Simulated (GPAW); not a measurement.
# GeCl₂ and GeBr₂ side by side

GeCl₂ and GeBr₂ in single layers of one structure, both computed with PBE in GPAW. They differ in one element alone, Cl and Br, which stand in one column of the periodic table. Each panel has its zero at its own valence-band top.

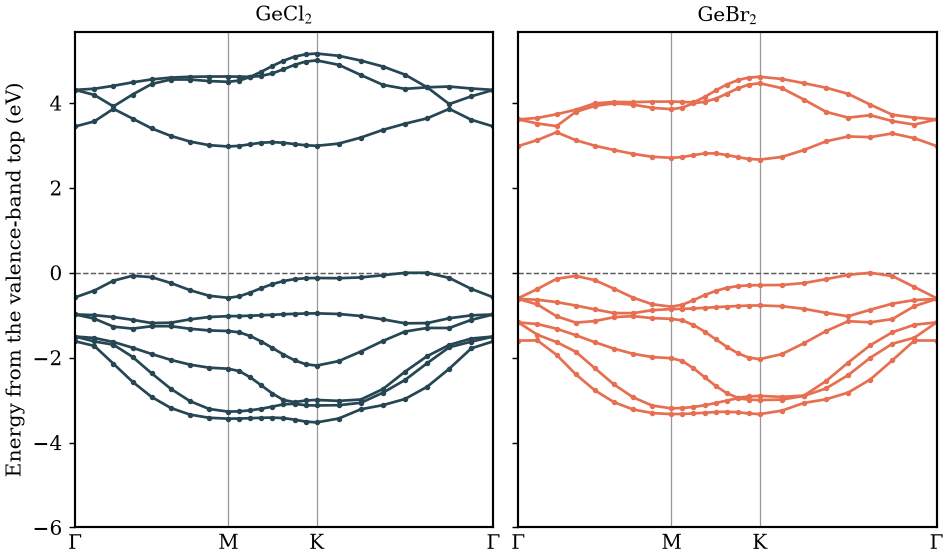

```
compound  a (Å)  gap on the path (eV)      kind                                     valence top  conduction bottom
   GeCl₂   3.78                  2.98  indirect  between Γ and K (about 37 % of the way from Γ)                  M
   GeBr₂   3.94                  2.67  indirect  between Γ and K (about 37 % of the way from Γ)                  K
```

From GeCl₂ to GeBr₂ the gap falls, from 2.98 to 2.67 eV. Both gaps are indirect on this path. Spin–orbit coupling is left out, which matters most for the heaviest of them.

Measured cost of this study's runs, whether or not they are used above (GPAW, PBE, 3 atoms, cutoff 450 eV), on shared hosts:

| run | formula | k-mesh | hardware | wall time |
| --- | --- | --- | --- | --- |
| SCF | GeCl2 | 9×9×1 | 8 MPI ranks of Intel Xeon Platinum 8375C at 2.90GHz (Ice Lake) | 11 s |
| bands | GeCl2 | – | 8 MPI ranks of Intel Xeon Platinum 8375C at 2.90GHz (Ice Lake) | 14 s |
| SCF | GeBr2 | 9×9×1 | 8 MPI ranks of Arm Neoverse V2 | 4.8 s |
| bands | GeBr2 | – | 8 MPI ranks of Arm Neoverse V2 | 6.9 s |

Each time is that of one step. Some steps read the files of earlier runs, which need not all be listed here.
